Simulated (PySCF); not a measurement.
# C₁₄H₁₂N₂, a rigid stack of rings: interaction energy

Wanted: the interaction energy for `c1ccnnc1` with `c1ccc2cccc-2cc1`.

Programs: PySCF 2.14.0. All values are calculated, for the isolated system unless a continuum is named. Atoms count from 0, parts from 1.

## (1) Starting point

28 atoms, charge 0, multiplicity 1; geometry: GFN2-xTB parts, rigid stack. Parts: 1 = atoms 0–9, `c1ccnnc1`, charge 0; 2 = atoms 10–27, `c1ccc2cccc-2cc1`, charge 0.

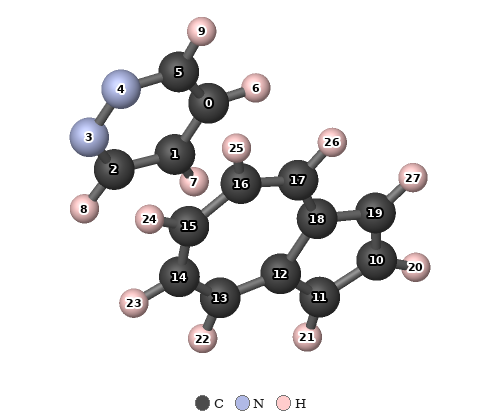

The starting geometry (carbon dark grey, nitrogen light blue, hydrogen pink), atoms numbered.

## (2) Counterpoise and decomposition: parallel, height 3.6, slip 1.5 Å, twist 0°

The job: settings as JSON, then the geometry in Å.

```
{"job": {"kind": "inter", "xc": "PBE0", "basis": "def2-SVP", "disp": "d3bj"}, "charge": 0, "multiplicity": 1, "parts": [{"atoms": "0-9", "charge": 0, "multiplicity": 1}, {"atoms": "10-27", "charge": 0, "multiplicity": 1}]}
C      1.208483     0.691517    -0.000961
C      1.209975    -0.689068     0.000807
C     -0.034839    -1.317425     0.000046
N     -1.172220    -0.650464    -0.000790
N     -1.173747     0.648108     0.000622
C     -0.037652     1.317333     0.000276
H      2.123161     1.265337    -0.004019
H      2.125777    -1.260908     0.002716
H     -0.128417    -2.394394     0.000012
H     -0.132681     2.394200     0.002110
C      4.170654     0.000262     3.600069
C      3.368171    -1.136654     3.599617
C      2.028184    -0.743673     3.600185
C      0.933631    -1.587110     3.599399
C     -0.414025    -1.257257     3.600028
C     -1.001901     0.000060     3.601023
C     -0.413973     1.257258     3.599868
C      0.933610     1.587007     3.598574
C      2.027927     0.743320     3.600494
C      3.367722     1.136788     3.600743
H      5.246980     0.000436     3.599093
H      3.715625    -2.153643     3.598425
H      1.164999    -2.647066     3.598190
H     -1.102509    -2.093669     3.599746
H     -2.086204     0.000046     3.602224
H     -1.102322     2.093654     3.600294
H      1.164334     2.647094     3.596600
H      3.715926     2.153494     3.601955
```

With the program's defaults for keys left out, this is: PBE0-D3(BJ)/def2-SVP interaction energy, counterpoise and uncorrected, gas phase.

Command:

```sh
$ OMP_NUM_THREADS=1 python cluster_run.py task.json out
```

This one command runs all jobs of the session in turn.

The log of the run:

```text
part 1, own basis, geometry of the cluster
coarse grid: 8952 points
cycle   1  E = -263.7355093910  dE =  1.078e+00  |g| = 2.489e-01  |ddm| = 3.755e+00
cycle   2  E = -263.7453483023  dE = -9.839e-03  |g| = 1.630e-01  |ddm| = 6.072e-01
cycle   3  E = -263.7497534595  dE = -4.405e-03  |g| = 1.011e-01  |ddm| = 2.894e-01
cycle   4  E = -263.7519794662  dE = -2.226e-03  |g| = 2.436e-02  |ddm| = 1.003e-01
cycle   5  E = -263.7521222169  dE = -1.428e-04  |g| = 7.541e-03  |ddm| = 3.164e-02
cycle   6  E = -263.7521369971  dE = -1.478e-05  |g| = 2.010e-03  |ddm| = 9.606e-03
cycle   7  E = -263.7521380534  dE = -1.056e-06  |g| = 1.737e-04  |ddm| = 2.283e-03
final grid: 88304 points
cycle   8  E = -263.7837757711  dE = -2.127e-05  |g| = 5.230e-03  |ddm| = 2.051e-02
cycle   9  E = -263.7837768286  dE = -1.058e-06  |g| = 5.008e-03  |ddm| = 1.174e-02
cycle  10  E = -263.7837831181  dE = -6.289e-06  |g| = 8.701e-04  |ddm| = 5.807e-03
cycle  11  E = -263.7837832895  dE = -1.714e-07  |g| = 2.545e-04  |ddm| = 1.000e-03
cycle  12  E = -263.7837833046  dE = -1.514e-08  |g| = 5.925e-05  |ddm| = 2.747e-04
cycle  13  E = -263.7837833054  dE = -8.054e-10  |g| = 1.983e-05  |ddm| = 7.905e-05
converged SCF energy = -263.7837833054

part 2, own basis, geometry of the cluster
coarse grid: 15824 points
cycle   1  E = -384.9998419163  dE =  1.877e+00  |g| = 3.720e-01  |ddm| = 5.505e+00
cycle   2  E = -384.9741740016  dE =  2.567e-02  |g| = 4.743e-01  |ddm| = 1.247e+00
cycle   3  E = -385.0319746124  dE = -5.780e-02  |g| = 1.851e-01  |ddm| = 7.956e-01
cycle   4  E = -385.0430842718  dE = -1.111e-02  |g| = 3.383e-02  |ddm| = 2.735e-01
cycle   5  E = -385.0433925838  dE = -3.083e-04  |g| = 1.388e-02  |ddm| = 6.047e-02
cycle   6  E = -385.0434407924  dE = -4.821e-05  |g| = 3.004e-03  |ddm| = 1.789e-02
cycle   7  E = -385.0434430290  dE = -2.237e-06  |g| = 5.818e-04  |ddm| = 3.988e-03
final grid: 155056 points
cycle   8  E = -385.1018550652  dE = -3.820e-05  |g| = 7.193e-03  |ddm| = 6.592e-02
cycle   9  E = -385.1018547634  dE =  3.018e-07  |g| = 7.440e-03  |ddm| = 2.121e-02
cycle  10  E = -385.1018696944  dE = -1.493e-05  |g| = 1.542e-03  |ddm| = 1.208e-02
cycle  11  E = -385.1018703326  dE = -6.382e-07  |g| = 4.129e-04  |ddm| = 2.279e-03
cycle  12  E = -385.1018703794  dE = -4.681e-08  |g| = 1.830e-04  |ddm| = 7.535e-04
cycle  13  E = -385.1018703892  dE = -9.862e-09  |g| = 3.008e-05  |ddm| = 2.456e-04
cycle  14  E = -385.1018703894  dE = -1.723e-10  |g| = 1.738e-05  |ddm| = 6.386e-05
converged SCF energy = -385.1018703894

part 1, own basis, relaxed alone
coarse grid: 8952 points
cycle   1  E = -263.7354659265  dE =  1.078e+00  |g| = 2.489e-01  |ddm| = 3.755e+00
cycle   2  E = -263.7453022291  dE = -9.836e-03  |g| = 1.630e-01  |ddm| = 6.072e-01
cycle   3  E = -263.7497079104  dE = -4.406e-03  |g| = 1.011e-01  |ddm| = 2.894e-01
cycle   4  E = -263.7519354258  dE = -2.228e-03  |g| = 2.436e-02  |ddm| = 1.004e-01
cycle   5  E = -263.7520782065  dE = -1.428e-04  |g| = 7.541e-03  |ddm| = 3.164e-02
cycle   6  E = -263.7520929882  dE = -1.478e-05  |g| = 2.010e-03  |ddm| = 9.606e-03
cycle   7  E = -263.7520940441  dE = -1.056e-06  |g| = 1.737e-04  |ddm| = 2.282e-03
final grid: 88304 points
cycle   8  E = -263.7837745554  dE = -2.125e-05  |g| = 5.221e-03  |ddm| = 2.063e-02
cycle   9  E = -263.7837755799  dE = -1.025e-06  |g| = 5.014e-03  |ddm| = 1.174e-02
cycle  10  E = -263.7837818709  dE = -6.291e-06  |g| = 8.843e-04  |ddm| = 5.815e-03
cycle  11  E = -263.7837820487  dE = -1.778e-07  |g| = 2.532e-04  |ddm| = 1.012e-03
cycle  12  E = -263.7837820637  dE = -1.498e-08  |g| = 6.011e-05  |ddm| = 2.754e-04
cycle  13  E = -263.7837820646  dE = -8.311e-10  |g| = 1.987e-05  |ddm| = 7.996e-05
converged SCF energy = -263.7837820646

part 2, own basis, relaxed alone
coarse grid: 15824 points
cycle   1  E = -384.9994357478  dE =  1.878e+00  |g| = 3.718e-01  |ddm| = 5.505e+00
cycle   2  E = -384.9738755504  dE =  2.556e-02  |g| = 4.738e-01  |ddm| = 1.246e+00
cycle   3  E = -385.0315597559  dE = -5.768e-02  |g| = 1.849e-01  |ddm| = 7.949e-01
cycle   4  E = -385.0426504339  dE = -1.109e-02  |g| = 3.382e-02  |ddm| = 2.733e-01
cycle   5  E = -385.0429588220  dE = -3.084e-04  |g| = 1.384e-02  |ddm| = 6.044e-02
cycle   6  E = -385.0430067337  dE = -4.791e-05  |g| = 3.005e-03  |ddm| = 1.785e-02
cycle   7  E = -385.0430089723  dE = -2.239e-06  |g| = 5.781e-04  |ddm| = 3.982e-03
final grid: 155056 points
cycle   8  E = -385.1018714689  dE = -3.752e-05  |g| = 7.160e-03  |ddm| = 6.177e-02
cycle   9  E = -385.1018714597  dE =  9.194e-09  |g| = 7.333e-03  |ddm| = 2.116e-02
cycle  10  E = -385.1018860712  dE = -1.461e-05  |g| = 1.439e-03  |ddm| = 1.196e-02
cycle  11  E = -385.1018866171  dE = -5.459e-07  |g| = 3.861e-04  |ddm| = 2.153e-03
cycle  12  E = -385.1018866559  dE = -3.879e-08  |g| = 1.827e-04  |ddm| = 7.094e-04
cycle  13  E = -385.1018866660  dE = -1.004e-08  |g| = 3.153e-05  |ddm| = 2.512e-04
cycle  14  E = -385.1018866662  dE = -2.061e-10  |g| = 1.758e-05  |ddm| = 6.494e-05
converged SCF energy = -385.1018866662

cluster
final grid: 243360 points
cycle   1  E = -648.8875818061  dE = -2.066e-03  |g| = 3.703e-02  |ddm| = 4.609e-01
cycle   2  E = -648.8857187704  dE =  1.863e-03  |g| = 8.319e-02  |ddm| = 1.719e-01
cycle   3  E = -648.8880510084  dE = -2.332e-03  |g| = 8.579e-03  |ddm| = 1.130e-01
cycle   4  E = -648.8880687379  dE = -1.773e-05  |g| = 2.897e-03  |ddm| = 1.245e-02
cycle   5  E = -648.8880709540  dE = -2.216e-06  |g| = 7.590e-04  |ddm| = 4.369e-03
cycle   6  E = -648.8880710748  dE = -1.208e-07  |g| = 3.799e-04  |ddm| = 1.232e-03
cycle   7  E = -648.8880711099  dE = -3.509e-08  |g| = 8.491e-05  |ddm| = 4.784e-04
cycle   8  E = -648.8880711120  dE = -2.071e-09  |g| = 2.778e-05  |ddm| = 1.588e-04
cycle   9  E = -648.8880711122  dE = -2.101e-10  |g| = 6.600e-06  |ddm| = 4.595e-05
converged SCF energy = -648.8880711122

part 1 in the basis of the cluster
final grid: 243360 points
cycle   1  E = -263.7847998884  dE = -1.014e-03  |g| = 3.489e-03  |ddm| = 3.267e-01
cycle   2  E = -263.7848063797  dE = -6.491e-06  |g| = 2.163e-03  |ddm| = 1.241e-02
cycle   3  E = -263.7848071441  dE = -7.644e-07  |g| = 1.369e-03  |ddm| = 3.713e-03
cycle   4  E = -263.7848075278  dE = -3.838e-07  |g| = 6.011e-04  |ddm| = 1.834e-03
cycle   5  E = -263.7848076223  dE = -9.448e-08  |g| = 4.770e-05  |ddm| = 6.092e-04
cycle   6  E = -263.7848076228  dE = -5.170e-10  |g| = 1.493e-05  |ddm| = 6.584e-05
converged SCF energy = -263.7848076228

part 2 in the basis of the cluster
final grid: 243360 points
cycle   1  E = -385.1027896335  dE = -9.176e-04  |g| = 2.993e-03  |ddm| = 2.524e-01
cycle   2  E = -385.1027954656  dE = -5.832e-06  |g| = 1.668e-03  |ddm| = 1.233e-02
cycle   3  E = -385.1027959519  dE = -4.863e-07  |g| = 1.079e-03  |ddm| = 4.285e-03
cycle   4  E = -385.1027961960  dE = -2.441e-07  |g| = 5.661e-04  |ddm| = 2.084e-03
cycle   5  E = -385.1027962915  dE = -9.548e-08  |g| = 1.303e-04  |ddm| = 8.325e-04
cycle   6  E = -385.1027962964  dE = -4.964e-09  |g| = 1.836e-05  |ddm| = 1.862e-04
cycle   7  E = -385.1027962965  dE = -9.049e-11  |g| = 6.812e-06  |ddm| = 3.401e-05
converged SCF energy = -385.1027962965

Interaction energy (kcal/mol)
  counterpoise       -5.112
  uncorrected        -6.333
  dispersion part    -4.819
  deformation         0.009
  binding            -5.103

Decomposition of the uncorrected value (kcal/mol)
  electrostatic      -1.539
  Pauli               1.628
  orbital            -1.603
  dispersion         -4.819

Charge of each part in the cluster: -0.004 0.004
```

Run time: 5.3 min. Hardware: 1 thread of AMD EPYC, shared host; peak memory 1.1 GiB.

Contacts at this geometry (a selection, picked against the atoms' radii; other short pairs can be missing):

| atoms | distance (Å) | kind (by distance and angle) | angle (°) |
| --- | --- | --- | --- |
| C5···C16 | 3.62 | at van der Waals distance | – |

The decomposition goes in steps from the parts' own densities: electrostatics between them unchanged, then the rise on making their orbitals orthogonal (called Pauli here; it holds the exchange-correlation between the parts too, so it can be small or negative at long range), then orbital relaxation, then the dispersion term. Charges of the parts share the cluster's density out in proportion to the parts' own densities.

The SCF energies in the log hold no dispersion term; the tabulated energies do.

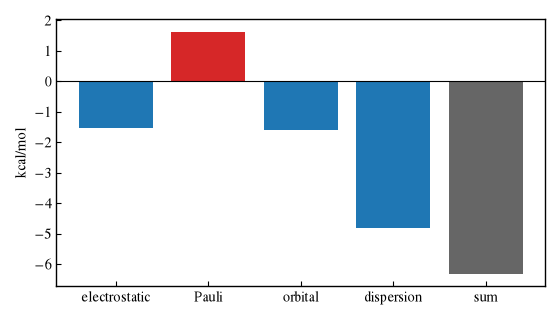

The terms of the uncorrected interaction energy.

The parts:

```
part           SMILES  deformation (kcal/mol)  HOMO alone (eV)  charge in the cluster (e)
   1         c1ccnnc1                    0.00            -6.44                     -0.004
   2  c1ccc2cccc-2cc1                    0.01            -5.67                      0.004
```

## (3) Interaction energy: parallel, height 3.6, slip 0 Å, twist 15°

The job: settings as JSON, then the geometry in Å.

```
{"job": {"kind": "inter", "xc": "PBE0", "basis": "def2-SVP", "disp": "d3bj"}, "charge": 0, "multiplicity": 1, "parts": [{"atoms": "0-9", "charge": 0, "multiplicity": 1}, {"atoms": "10-27", "charge": 0, "multiplicity": 1}]}
C      1.208483     0.691517    -0.000961
C      1.209975    -0.689068     0.000807
C     -0.034839    -1.317425     0.000046
N     -1.172220    -0.650464    -0.000790
N     -1.173747     0.648108     0.000622
C     -0.037652     1.317333     0.000276
H      2.123161     1.265337    -0.004019
H      2.125777    -1.260908     0.002716
H     -0.128417    -2.394394     0.000012
H     -0.132681     2.394200     0.002110
C      2.579585     0.691469     3.600069
C      2.098702    -0.614406     3.599617
C      0.702664    -0.581629     3.600185
C     -0.136297    -1.679617     3.599399
C     -1.523404    -1.709803     3.600028
C     -2.416666    -0.647482     3.601023
C     -2.174158     0.719045     3.599868
C     -0.957838     1.386338     3.598574
C      0.317553     0.854629     3.600494
C      1.509858     1.581455     3.600743
H      3.619192     0.970211     3.599093
H      2.697533    -1.506813     3.598425
H      0.361525    -2.643574     3.598190
H     -1.971949    -2.695908     3.599746
H     -3.464019    -0.928134     3.602224
H     -3.055528     1.348784     3.600294
H     -1.009347     2.470020     3.596600
H      1.583055     2.653639     3.601955
```

With the program's defaults for keys left out, this is: PBE0-D3(BJ)/def2-SVP interaction energy, counterpoise and uncorrected, gas phase.

The log of the run:

```text
part 1, own basis, geometry of the cluster: E = -263.7837833054 (as before)

part 2, own basis, geometry of the cluster
coarse grid: 15824 points
cycle   1  E = -385.0004678080  dE =  1.878e+00  |g| = 3.716e-01  |ddm| = 5.508e+00
cycle   2  E = -384.9750658225  dE =  2.540e-02  |g| = 4.731e-01  |ddm| = 1.241e+00
cycle   3  E = -385.0325695613  dE = -5.750e-02  |g| = 1.846e-01  |ddm| = 7.938e-01
cycle   4  E = -385.0436270126  dE = -1.106e-02  |g| = 3.378e-02  |ddm| = 2.731e-01
cycle   5  E = -385.0439352566  dE = -3.082e-04  |g| = 1.375e-02  |ddm| = 6.051e-02
cycle   6  E = -385.0439824781  dE = -4.722e-05  |g| = 3.001e-03  |ddm| = 1.778e-02
cycle   7  E = -385.0439847117  dE = -2.234e-06  |g| = 5.643e-04  |ddm| = 3.945e-03
final grid: 155056 points
cycle   8  E = -385.1018837575  dE = -3.375e-05  |g| = 7.145e-03  |ddm| = 5.093e-02
cycle   9  E = -385.1018831618  dE =  5.956e-07  |g| = 7.435e-03  |ddm| = 2.159e-02
cycle  10  E = -385.1018982525  dE = -1.509e-05  |g| = 1.496e-03  |ddm| = 1.233e-02
cycle  11  E = -385.1018988534  dE = -6.009e-07  |g| = 3.110e-04  |ddm| = 2.142e-03
cycle  12  E = -385.1018988736  dE = -2.021e-08  |g| = 1.849e-04  |ddm| = 6.211e-04
cycle  13  E = -385.1018988844  dE = -1.079e-08  |g| = 3.037e-05  |ddm| = 2.636e-04
cycle  14  E = -385.1018988846  dE = -2.295e-10  |g| = 1.570e-05  |ddm| = 5.556e-05
converged SCF energy = -385.1018988846

part 1, own basis, relaxed alone: E = -263.7837820646 (as before)

part 2, own basis, relaxed alone: E = -385.1018866662 (as before)

cluster
final grid: 243360 points
cycle   1  E = -648.8876565937  dE = -2.980e-03  |g| = 4.538e-02  |ddm| = 5.572e-01
cycle   2  E = -648.8846537482  dE =  3.003e-03  |g| = 1.049e-01  |ddm| = 2.197e-01
cycle   3  E = -648.8883987285  dE = -3.745e-03  |g| = 1.046e-02  |ddm| = 1.423e-01
cycle   4  E = -648.8884241754  dE = -2.545e-05  |g| = 3.737e-03  |ddm| = 1.572e-02
cycle   5  E = -648.8884278774  dE = -3.702e-06  |g| = 1.020e-03  |ddm| = 5.628e-03
cycle   6  E = -648.8884281389  dE = -2.615e-07  |g| = 4.838e-04  |ddm| = 1.900e-03
cycle   7  E = -648.8884282011  dE = -6.219e-08  |g| = 1.190e-04  |ddm| = 7.270e-04
cycle   8  E = -648.8884282052  dE = -4.063e-09  |g| = 3.577e-05  |ddm| = 2.078e-04
cycle   9  E = -648.8884282055  dE = -3.208e-10  |g| = 1.805e-05  |ddm| = 6.852e-05
converged SCF energy = -648.8884282055

part 1 in the basis of the cluster
final grid: 243360 points
cycle   1  E = -263.7850804951  dE = -1.294e-03  |g| = 4.420e-03  |ddm| = 3.766e-01
cycle   2  E = -263.7850895312  dE = -9.036e-06  |g| = 3.185e-03  |ddm| = 1.911e-02
cycle   3  E = -263.7850912060  dE = -1.675e-06  |g| = 1.956e-03  |ddm| = 5.537e-03
cycle   4  E = -263.7850920596  dE = -8.536e-07  |g| = 7.121e-04  |ddm| = 2.481e-03
cycle   5  E = -263.7850921933  dE = -1.338e-07  |g| = 5.709e-05  |ddm| = 7.424e-04
cycle   6  E = -263.7850921941  dE = -7.149e-10  |g| = 1.769e-05  |ddm| = 7.538e-05
converged SCF energy = -263.7850921941

part 2 in the basis of the cluster
final grid: 243360 points
cycle   1  E = -385.1028438360  dE = -9.463e-04  |g| = 3.063e-03  |ddm| = 2.647e-01
cycle   2  E = -385.1028497435  dE = -5.907e-06  |g| = 1.892e-03  |ddm| = 1.307e-02
cycle   3  E = -385.1028502145  dE = -4.710e-07  |g| = 1.400e-03  |ddm| = 4.767e-03
cycle   4  E = -385.1028506867  dE = -4.722e-07  |g| = 6.640e-04  |ddm| = 2.521e-03
cycle   5  E = -385.1028508257  dE = -1.390e-07  |g| = 1.462e-04  |ddm| = 1.001e-03
cycle   6  E = -385.1028508317  dE = -6.053e-09  |g| = 1.662e-05  |ddm| = 2.113e-04
cycle   7  E = -385.1028508318  dE = -6.412e-11  |g| = 6.851e-06  |ddm| = 3.020e-05
converged SCF energy = -385.1028508318

Interaction energy (kcal/mol)
  counterpoise       -5.434
  uncorrected        -6.852
  dispersion part    -5.130
  deformation        -0.008
  binding            -5.443

Decomposition of the uncorrected value (kcal/mol)
  electrostatic      -0.750
  Pauli               1.382
  orbital            -2.354
  dispersion         -5.130

Charge of each part in the cluster: -0.012 0.012
```

Run time: 4.9 min. Hardware: 1 thread of AMD EPYC, shared host; peak memory 1.1 GiB.

Counterpoise interaction energy: -5.43 kcal/mol.

(Part 1 of 3 ends here.)
